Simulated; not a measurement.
## Single-point calculation, with input and output: AcC

AcC (slab, 6 atoms in the cell), computed with DFT, PBE, dispersion d3bj, plane waves, PAW, no spin polarisation.

Figures and captions count atoms from 1; the log counts them from 0 in places.

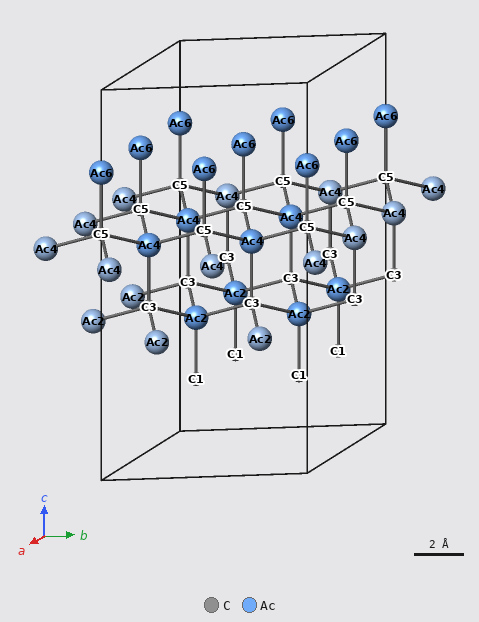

The structure as given in the input (ball-and-stick view of the 2 × 2 repeat of the cell, with the vacuum cut short, seen slightly off an axis; neighbours outside the cell are drawn fainter; atoms are numbered from 1 in the order of the input). Near neighbours in the crystal (not all of them lie inside the picture): C has 1 Ac at 2.61 Å; Ac has 4 C at 2.61 Å; C has 4 Ac at 2.61 Å; Ac has 1 C at 2.61 Å.

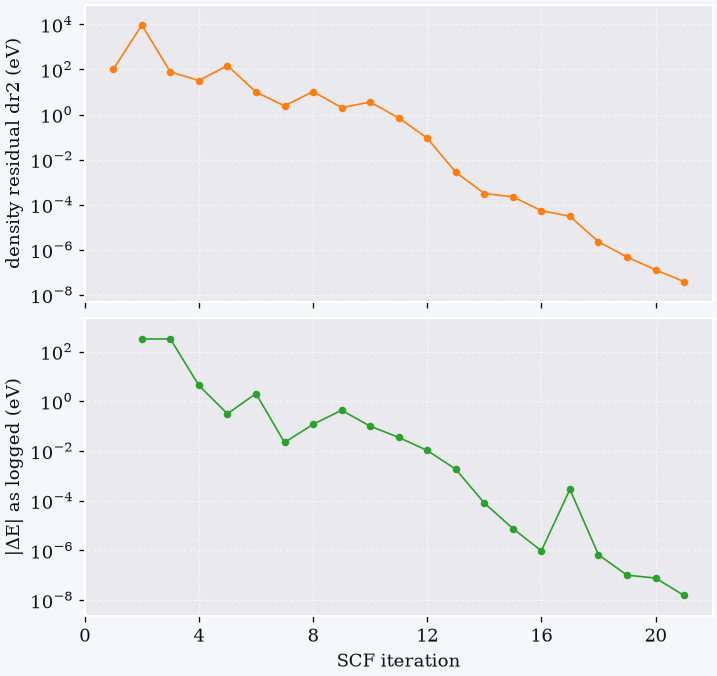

Convergence of the self-consistent field: density residual dr2 and size of the energy change against the SCF iteration. The residual falls unevenly and jumps up by a factor of two or more 3 times on the way down.

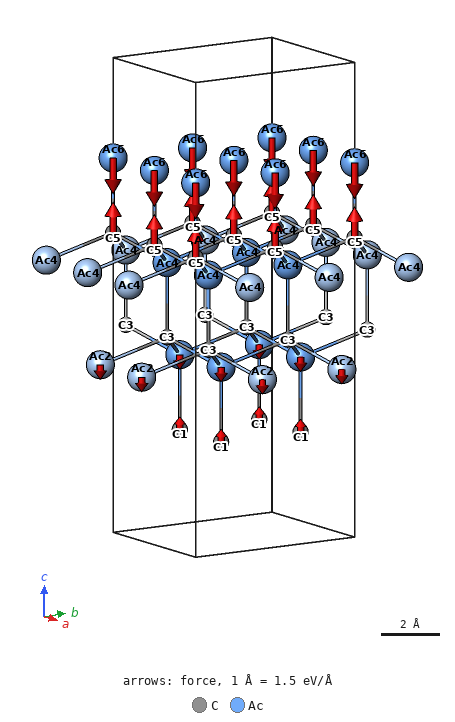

Forces on the atoms as red arrows (ball-and-stick view of the 2 × 2 repeat of the cell, with the vacuum cut short, seen slightly off an axis; neighbours outside the cell are drawn fainter; atoms are numbered from 1 in the order of the input). The largest act on Ac6 (1.92 eV/Å); C5 (1.64 eV/Å); Ac2 (0.79 eV/Å); C1 (0.69 eV/Å). The geometry is not a stationary point of this energy.

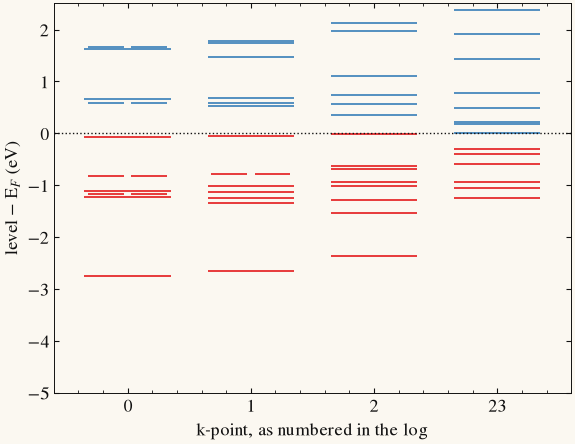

Kohn–Sham levels near the Fermi level (dotted) at the few k-points that the log prints; levels within 0.02 eV of each other stand side by side. The system is metallic on the full mesh.

These pictures come from the run below.

Input file
```yaml
crystal:
  lattice:
    - [4.2552739108, 0.0, 0.0]
    - [-2.1276369554, 3.6851753068, 0.0]
    - [0.0, 0.0, 24.5546456474]
  atoms:
    - { symbol: C, position: [0.3333333333, 0.6666666667, 0.3054411824] }
    - { symbol: Ac, position: [0.3333333333, 0.6666666667, 0.4115641738] }
    - { symbol: C, position: [0.6666666667, 0.3333333333, 0.4469385043] }
    - { symbol: Ac, position: [0.6666666667, 0.3333333333, 0.5530614957] }
    - { symbol: C, position: [0.0, 0.0, 0.5884358262] }
    - { symbol: Ac, position: [0.0, 0.0, 0.6945588176] }
basis:
  ecutwfc: 600
  ecutrho_ratio: 5
kpoints:
  mp_grid: { grid: [14, 14, 1] }
hamiltonian:
  xc: pbe
  dispersion: d3bj
scf:
  occupations: { method: gaussian, width: 0.01 }
output:
  forces: true
  eigenvalues: true
efield:
  axis: 3
  dipole_correction: true
  ramp_width: 0.04
```

Launched with:
```bash
dft run input.yaml --threads 2 --pin off --max-ram 4096MiB --backend cpu --events-out ev --progress --plain --runs-dir out
```

Output
```
Engine: dft, aarch64-unknown-linux-gnu
Pseudopotentials: kind: paw
Pseudopotential: C, paw, valence charge 4, recommended cutoff 420 eV (normal), C.paw
Pseudopotential: Ac, paw, valence charge 21, recommended cutoff 590 eV (normal), Ac.paw
Functional definition: PBE
  parameter kappa = 0.804
  parameter beta = 0.06672455060314922
  exchange = pbe_x(kappa = kappa, mu = beta*pi^2/3)
  correlation = pbe_c(beta = beta)
Crystal: 6 atoms, lattice volume = 385.052 Å³
Basis set: ecut = 600 eV, 12945 PW (Γ), exchange–correlation on 80×80×450 points (8 copies of the dense FFT grid, shifted against one another)
Bands: 45, of which v1, the nominal top of the filled ones, is band 38 counted from 1 (37 counted from 0)
Symmetry: 6 space group operations
Space group: P3m1 (ITA 156), of the structure as read, at distance tolerance 7.3e-5 Å
k-points: 24 of 196 (time reversal used)
Non-local potential: C, projectors of the file, l = 0: 2, l = 1: 2, l = 2: 1
Non-local potential: Ac, projectors of the file, l = 0: 3, l = 1: 3, l = 2: 3, l = 3: 3
PAW form: soft (Blöchl's): semilocal exchange-correlation on the pseudo side does not see the compensation charge
PAW one-centre angular grid: C, 110 points (default); XC on 64 Gauss nodes
PAW one-centre angular grid: Ac, 590 points (default); XC on 64 Gauss nodes
Initial density: superposition of atomic densities (neutral atoms: chi_scale 0, normalization atom)
Initial wavefunctions: pseudopotential atomic-orbital guess
Functional: x = pbe(κ = 0.804, μ = 0.2195149727645171), c = pbe(β = 0.06672455060314922)
SCF iter   1: F=—  HF=-48861.907463 eV  |F-HF|=—  |Δ(HF+E_count)|=         —  Δρ=7.64e-2  dr2=1.02e2  ethr=3.10e-3  p=0.000 e·Å  D=5.11e-8 V/Å  ΔV_dip=-0.00 eV  dr2_dipole=2.25e1  V_vac-E_F(+/−)=6.91/6.91 eV  ⟨swp⟩=8.2  Hψ=4592  notcnv=0
efield: sawtooth ramp at fractional position 0.9800 (placed from the atoms, in the widest stretch of the axis that holds none; the zero of the levels goes with the place), width 0.0400; the density the first Hamiltonian is built on has a dipole p = 0.000 e·Å; the dipole correction subtracts the counter field D = 5.11e-8 V/Å, which shifts the + side's vacuum level by -0.00 eV against the − side's; the planar-averaged density in the ramp window peaks in size at 9.3e-7 e/Å³
preconditioner: auto → LDOS  [metal: Δε(μ)=0.004 eV  Ē_g=10.773 eV  σ=0.010 eV  W_gap=0.20  n_scr=70 (ndim 8)  ℏωp=11.8 eV  f_vac=0.471  D(μ)=39.20/eV (n_scr^D=494)  β→1.0]
SCF iter   2: F=—  HF=-49179.891401 eV  |F-HF|=—  |Δ(HF+E_count)|=    3.18e2  Δρ=2.41e-1  dr2=9.29e3  ethr=3.10e-3  p=2.652 e·Å  D=1.25e0 V/Å  ΔV_dip=-30.60 eV  dr2_dipole=8.64e3  V_vac-E_F(+/−)=-9.80/20.80 eV  ⟨swp⟩=26.9  Hψ=23002  notcnv=0  defer=95  recentre
SCF iter   3: F=—  HF=-48856.649762 eV  |F-HF|=—  |Δ(HF+E_count)|=    3.23e2  Δρ=5.50e-2  dr2=7.77e1  ethr=3.10e-3  p=0.022 e·Å  D=1.04e-2 V/Å  ΔV_dip=-0.25 eV  dr2_dipole=2.38e1  V_vac-E_F(+/−)=6.75/6.98 eV  ⟨swp⟩=16.4  Hψ=11837  notcnv=0  defer=77
SCF iter   4: F=—  HF=-48852.326798 eV  |F-HF|=—  |Δ(HF+E_count)|=    4.32e0  Δρ=3.59e-2  dr2=3.24e1  ethr=3.10e-3  p=-0.273 e·Å  D=-1.28e-1 V/Å  ΔV_dip=3.15 eV  dr2_dipole=1.12e0  V_vac-E_F(+/−)=10.10/7.01 eV  ⟨swp⟩=9.6  Hψ=2931  notcnv=0  defer=63
SCF iter   5: F=—  HF=-48852.640515 eV  |F-HF|=—  |Δ(HF+E_count)|=   3.14e-1  Δρ=6.83e-2  dr2=1.48e2  ethr=3.10e-3  p=-0.092 e·Å  D=-4.32e-2 V/Å  ΔV_dip=1.06 eV  dr2_dipole=2.94e1  V_vac-E_F(+/−)=7.36/6.33 eV  ⟨swp⟩=10.0  Hψ=3040  notcnv=0  defer=61  recentre
SCF iter   6: F=—  HF=-48850.594209 eV  |F-HF|=—  |Δ(HF+E_count)|=    2.05e0  Δρ=2.18e-2  dr2=1.00e1  ethr=3.10e-3  p=-0.153 e·Å  D=-7.19e-2 V/Å  ΔV_dip=1.77 eV  dr2_dipole=6.49e0  V_vac-E_F(+/−)=8.46/6.74 eV  ⟨swp⟩=7.8  Hψ=2342  notcnv=0  defer=53
SCF iter   7: F=—  HF=-48850.616246 eV  |F-HF|=—  |Δ(HF+E_count)|=   2.20e-2  Δρ=2.33e-2  dr2=2.42e0  ethr=3.10e-3  p=-0.171 e·Å  D=-8.04e-2 V/Å  ΔV_dip=1.97 eV  dr2_dipole=1.60e-1  V_vac-E_F(+/−)=8.89/7.01 eV  ⟨swp⟩=3.5  Hψ=1460  notcnv=0  defer=45
SCF iter   8: F=—  HF=-48850.498617 eV  |F-HF|=—  |Δ(HF+E_count)|=   1.18e-1  Δρ=2.49e-2  dr2=1.05e1  ethr=3.10e-3  p=-0.092 e·Å  D=-4.34e-2 V/Å  ΔV_dip=1.07 eV  dr2_dipole=2.41e0  V_vac-E_F(+/−)=8.02/7.06 eV  ⟨swp⟩=3.9  Hψ=1241  notcnv=0  defer=43  recentre
SCF iter   9: F=—  HF=-48850.063489 eV  |F-HF|=—  |Δ(HF+E_count)|=   4.35e-1  Δρ=1.58e-2  dr2=2.02e0  ethr=3.10e-3  p=0.109 e·Å  D=5.11e-2 V/Å  ΔV_dip=-1.26 eV  dr2_dipole=3.18e-1  V_vac-E_F(+/−)=5.48/6.79 eV  ⟨swp⟩=4.1  Hψ=1369  notcnv=0  defer=52
SCF iter  10: F=—  HF=-48849.963138 eV  |F-HF|=—  |Δ(HF+E_count)|=   1.00e-1  Δρ=1.15e-2  dr2=3.58e0  ethr=2.69e-3  p=0.369 e·Å  D=1.74e-1 V/Å  ΔV_dip=-4.26 eV  dr2_dipole=1.28e0  V_vac-E_F(+/−)=2.24/6.50 eV  ⟨swp⟩=5.5  Hψ=1575  notcnv=0  defer=56
SCF iter  11: F=—  HF=-48849.927896 eV  |F-HF|=—  |Δ(HF+E_count)|=   3.52e-2  Δρ=7.18e-3  dr2=7.15e-1  ethr=2.69e-3  p=0.321 e·Å  D=1.51e-1 V/Å  ΔV_dip=-3.70 eV  dr2_dipole=2.53e-1  V_vac-E_F(+/−)=2.61/6.31 eV  ⟨swp⟩=2.3  Hψ=1203  notcnv=0  defer=45
SCF iter  12: F=—  HF=-48849.917379 eV  |F-HF|=—  |Δ(HF+E_count)|=   1.05e-2  Δρ=2.56e-3  dr2=8.95e-2  ethr=9.54e-4  p=0.327 e·Å  D=1.54e-1 V/Å  ΔV_dip=-3.78 eV  dr2_dipole=2.63e-2  V_vac-E_F(+/−)=2.58/6.36 eV  ⟨swp⟩=1.8  Hψ=1163  notcnv=0  defer=45
SCF iter  13: F=—  HF=-48849.915526 eV  |F-HF|=—  |Δ(HF+E_count)|=   1.85e-3  Δρ=3.94e-4  dr2=2.79e-3  ethr=1.19e-4  p=0.329 e·Å  D=1.55e-1 V/Å  ΔV_dip=-3.80 eV  dr2_dipole=9.55e-4  V_vac-E_F(+/−)=2.57/6.37 eV  ⟨swp⟩=3.9  Hψ=1340  notcnv=0  defer=48
SCF iter  14: F=—  HF=-48849.915445 eV  |F-HF|=—  |Δ(HF+E_count)|=   8.09e-5  Δρ=1.34e-4  dr2=3.14e-4  ethr=3.73e-6  p=0.328 e·Å  D=1.54e-1 V/Å  ΔV_dip=-3.79 eV  dr2_dipole=7.93e-5  V_vac-E_F(+/−)=2.57/6.36 eV  ⟨swp⟩=4.5  Hψ=1992  notcnv=0  defer=49
SCF iter  15: F=—  HF=-48849.915452 eV  |F-HF|=—  |Δ(HF+E_count)|=   7.60e-6  Δρ=1.46e-4  dr2=2.27e-4  ethr=4.18e-7  p=0.328 e·Å  D=1.54e-1 V/Å  ΔV_dip=-3.78 eV  dr2_dipole=2.66e-5  V_vac-E_F(+/−)=2.57/6.35 eV  ⟨swp⟩=2.1  Hψ=1135  notcnv=0  defer=47
SCF iter  16: F=—  HF=-48849.915451 eV  |F-HF|=—  |Δ(HF+E_count)|=   9.63e-7  Δρ=1.12e-4  dr2=5.45e-5  ethr=3.03e-7  p=0.327 e·Å  D=1.54e-1 V/Å  ΔV_dip=-3.77 eV  dr2_dipole=5.18e-8  V_vac-E_F(+/−)=2.57/6.34 eV  ⟨swp⟩=1.3  Hψ=1052  notcnv=0  defer=46
SCF iter  17: F=—  HF=-48849.915166 eV  |F-HF|=—  |Δ(HF+E_count)|=   2.85e-4  Δρ=4.72e-5  dr2=3.07e-5  ethr=7.27e-8  p=0.326 e·Å  D=1.53e-1 V/Å  ΔV_dip=-3.76 eV  dr2_dipole=7.68e-6  V_vac-E_F(+/−)=2.57/6.34 eV  ⟨swp⟩=2.2  Hψ=1260  notcnv=0  defer=45
SCF iter  18: F=—  HF=-48849.915165 eV  |F-HF|=—  |Δ(HF+E_count)|=   6.70e-7  Δρ=2.04e-5  dr2=2.30e-6  ethr=4.09e-8  p=0.326 e·Å  D=1.53e-1 V/Å  ΔV_dip=-3.76 eV  dr2_dipole=7.20e-8  V_vac-E_F(+/−)=2.57/6.34 eV  ⟨swp⟩=1.2  Hψ=1042  notcnv=0  defer=45
SCF iter  19: F=—  HF=-48849.915165 eV  |F-HF|=—  |Δ(HF+E_count)|=   1.01e-7  Δρ=7.59e-6  dr2=4.83e-7  ethr=3.07e-9  p=0.326 e·Å  D=1.53e-1 V/Å  ΔV_dip=-3.76 eV  dr2_dipole=1.41e-8  V_vac-E_F(+/−)=2.57/6.33 eV  ⟨swp⟩=2.9  Hψ=1483  notcnv=0  defer=45
SCF iter  20: F=—  HF=-48849.915165 eV  |F-HF|=—  |Δ(HF+E_count)|=   7.73e-8  Δρ=3.73e-6  dr2=1.30e-7  ethr=6.44e-10  p=0.326 e·Å  D=1.53e-1 V/Å  ΔV_dip=-3.76 eV  dr2_dipole=4.00e-10  V_vac-E_F(+/−)=2.57/6.33 eV  ⟨swp⟩=2.2  Hψ=1538  notcnv=0  defer=45
SCF iter  21: F=-48849.915165 eV  HF=-48849.915165 eV  |F-HF|=2.84e-8  |Δ(HF+E_count)|=   1.54e-8  Δρ=2.20e-6  dr2=3.90e-8  ethr=1.33e-10  p=0.326 e·Å  D=1.53e-1 V/Å  ΔV_dip=-3.76 eV  dr2_dipole=1.60e-9  V_vac-E_F(+/−)=2.57/6.33 eV  ⟨swp⟩=28.9  Hψ=8104  notcnv=0
SCF 1 converged in 21 iterations: F = -48849.915165 eV  dr2 = 3.90e-8
  greatest PAW one-centre occupation: 0.994 electrons in one spin orbital (limit 2), on the Ac atom at site 5 (counted from 0), in its partial waves of l = 2
SCF converged after 21 iterations
Free energy (F): -48849.915165 eV
Harris-Foulkes:  -48849.915165 eV  (|F-HF|=2.84e-8)
Internal energy: -48849.914052 eV  (E = F + TS)
E sigma→0 (E₀):  -48849.914609 eV
Entropy (-TS):   -0.001113 eV (-0.186 meV/atom)
Fermi energy:    1.910361 eV
Dipole field:    D = 0.153190 V/Å  (p = 0.325978 e·Å, saw-weighted, corrected)
Work function:   Φ+ = 2.5730 eV   Φ− = 6.3346 eV
Levels:          The Fermi level and band energies are counted from a zero that moves with the ramp; work functions are not
--- Per-component energies (eV) ---
  E_band       = -2588.072888
  E_kinetic    = 1427.602653
  E_local      = -54844.595015  (includes V_loc(G=0)·N_el)
  E_nonlocal   = 1976.773477
  E_hartree    = 25510.224712
  E_xc         = -1987.565261
  E_vxc        = -831.978429  (∫ρ·V_xc dr)
  E_paw        = -35247.035392  (= ΣΔE_a)
  E_vpaw       = -1326.208804  (= ΣTr[D̂ρ^β])
  E_aug_tail   = 0.002073  (compensation charges beyond the density's cutoff)
  E_efield     = 0.024968  (sawtooth field / dipole correction)
  E_vefield    = -10.129260  (∫n·V_field dr)
  E_ewald      = 14317.833694
  E_disp       = -3.179962  (pairwise vdW)
  E_smearing   = -0.001113  (= −TS)
  E_closure    = 0.000000  (closes the sum)
  Σ components = -48849.915165   (vs F -48849.915165, Δ=0.00e0)
--- Forces (eV/Å), atoms counted from 1 ---
  atom   1  C      0.00000000    -0.00000000     0.68647135
  atom   2  Ac    -0.00000000     0.00000000    -0.79497822
  atom   3  C      0.00000000     0.00000000     0.21441989
  atom   4  Ac     0.00000000     0.00000000     0.17177613
  atom   5  C      0.00000000     0.00000000     1.63798200
  atom   6  Ac    -0.00000000    -0.00000000    -1.91567304
  max |Σ_I F_I| component: 1.88e-6 eV/Å
--- Band table (eV; the first three rows and the last of 24) ---
  k-point 0: bands = ["-73.0912", "-73.0912", "-73.0427", "-73.0427", "-73.0053", "-71.1959", "-71.1958", "-71.1958", "-71.1780", "-71.1780", "-70.8477", "-70.8477", "-70.8400", "-70.8374", "-70.8374", "-33.7646", "-32.0283", "-31.7212", "-13.5559", "-13.2372", "-13.2372", "-12.4435", "-11.7391", "-11.6383", "-11.6383", "-11.3635", "-11.3635", "-6.6173", "-6.0503", "-5.7299", "-0.8502", "0.6735", "0.7427", "0.7427", "0.8064", "1.0775", "1.0775", "1.8348", "2.4998", "2.4998", "2.5738", "3.5396", "3.5718", "3.5718", "4.5622"]
  k-point 1: bands = ["-73.0912", "-73.0912", "-73.0427", "-73.0427", "-73.0053", "-71.1959", "-71.1958", "-71.1958", "-71.1780", "-71.1780", "-70.8477", "-70.8477", "-70.8400", "-70.8374", "-70.8374", "-33.7633", "-32.0267", "-31.7196", "-13.5514", "-13.2676", "-13.2439", "-12.4371", "-11.7693", "-11.6606", "-11.6483", "-11.4156", "-11.3728", "-6.5645", "-6.0198", "-5.6886", "-0.7470", "0.5705", "0.6580", "0.7813", "0.8986", "1.1207", "1.1287", "1.8591", "2.4312", "2.4909", "2.5957", "3.3742", "3.6527", "3.6840", "4.6252"]
  k-point 2: bands = ["-73.0912", "-73.0912", "-73.0427", "-73.0427", "-73.0053", "-71.1959", "-71.1958", "-71.1958", "-71.1780", "-71.1780", "-70.8477", "-70.8477", "-70.8399", "-70.8374", "-70.8373", "-33.7597", "-32.0221", "-31.7151", "-13.5391", "-13.3513", "-13.2629", "-12.4219", "-11.8820", "-11.6971", "-11.6761", "-11.5421", "-11.3988", "-6.4350", "-5.9377", "-5.5762", "-0.4626", "0.3638", "0.6198", "0.8869", "0.9793", "1.2263", "1.2724", "1.8977", "2.2644", "2.4687", "2.6412", "3.0180", "3.8897", "4.0449", "4.4622"]
  k-point 23: bands = ["-73.0912", "-73.0912", "-73.0427", "-73.0427", "-73.0053", "-71.1958", "-71.1958", "-71.1958", "-71.1779", "-71.1779", "-70.8477", "-70.8477", "-70.8399", "-70.8373", "-70.8373", "-33.7354", "-31.9913", "-31.6845", "-13.6758", "-13.5907", "-13.4611", "-12.5777", "-12.2214", "-12.1370", "-12.0588", "-11.8042", "-11.6467", "-6.0008", "-5.2375", "-5.0623", "0.6542", "0.8587", "0.9765", "1.3171", "1.5014", "1.6109", "1.9202", "2.0902", "2.1325", "2.4048", "2.6899", "3.3468", "3.8176", "4.2847", "4.5222"]
```

Key numbers

| quantity | value |
| --- | --- |
| outcome | converged |
| electrons treated | 75 |
| free energy | −48849.9152 eV |
| Fermi energy | 1.910 eV |
| gap on the k-point mesh | none (metallic) |
| largest force (length of the vector) | 1.916 eV/Å |
| hardware | 2 threads of Arm Neoverse V1, 24 GiB of memory available, shared host |
| wall time | 1.7 min (CPU time 3.4 min) |
| peak memory | 1.5 GiB |

Remarks

Settings noted for this run: hamiltonian.dispersion set to d3bj; kpoints.mp_grid.grid set to [14, 14, 1] (from [9, 9, 1]); scf.occupations.width set to 0.01 (from 0.1). Spin–orbit coupling is left out, which matters for Ac.
